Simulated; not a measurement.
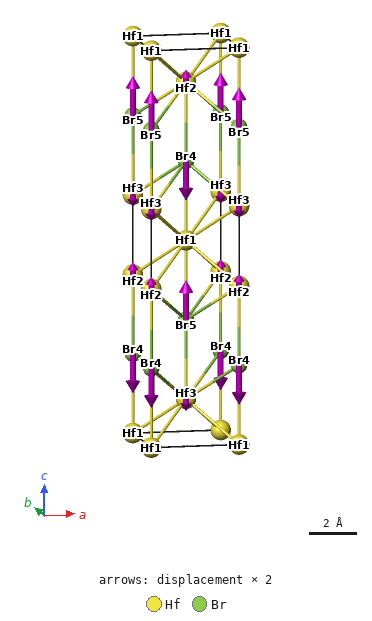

This is a relaxation of crystalline Hf$_{3}$Br$_{2}$ (a generated structure, set up in I4/mmm) (coarse preliminary run). The starting structure is drawn; purple arrows show the displacements (the part carried along by the change of the cell is left out), 2 times their true length.

A ball-and-stick model of the conventional cell (2 times the calculation's cell), seen slightly off an axis. Lengths and directions refer to the drawn axes.

These are results of DFT PBE, scalar-relativistic, plane waves, PAW, not measurements. Set-up: plane-wave cutoff 420 eV; k-point mesh 6 × 6 × 6; occupations gaussian; smearing width 0.1 eV; no spin polarisation; cell and atoms relaxed; force threshold 0.04 eV/Å; at most 70 steps.

> Which element moves most?

Bromine: up to 0.86 Å, against 0.27 Å for hafnium.

> What happened in the run?

The energy falls by 2.174 eV per cell of the calculation in 14 accepted moves (16 points after the start). Largest force component: 1.5 eV/Å at the start, 0.0032 eV/Å at the end. Pressure: −9.22 GPa at the start and 0.05 GPa at the end. The SCF was repeated twice at an unchanged geometry on a basis and grid sized afresh for the cell, which shifted the energy by 58.0 meV per cell of the calculation at most. The largest moves relative to the cell, 0.86 Å, are those of Br4 and Br5. Br5 goes along +c. Largest moves by element: Br 0.86 Å, Hf 0.27 Å. The drawn cell changes as follows: a = b 3.853 → 3.304 Å (−14.3 %), c 17.286 → 23.842 Å (+37.9 %); the volume changes by +1.4 %. Near-neighbour distances that change, for instance: Hf2–Br4 3.448 → 5.885 Å, Br4–Br5 3.231 → 4.735 Å, Hf2–Hf3 3.483 → 4.270 Å, Hf1–Hf1 3.853 → 3.304 Å. Near contacts open, among them: Hf2–Br4 (3.45 → 5.88 Å), Hf3–Br5 (3.45 → 5.88 Å). Bond angles that change, for instance: Hf3–Br4–Hf3 115.7° → 105.8°, Hf3–Br4–Hf3 73.6° → 68.7°. The space group stays I4/mmm (No. 139).

Limits of the set-up: without a dispersion correction the spacing of layers or molecules that only dispersion holds together is unreliable.

Run time: the PBE cell relaxation behind this (5 atoms in its input) took 2.2 min on one thread of Intel Xeon 6975P-C (Granite Rapids), with a peak memory of 0.55 GiB. Launch command: `dft run input.yaml --threads 1 --pin off --max-ram 2560MiB --backend cpu --events-out ev --progress --plain --runs-dir out`. The host was shared, so the time is rough. The program was a development build.
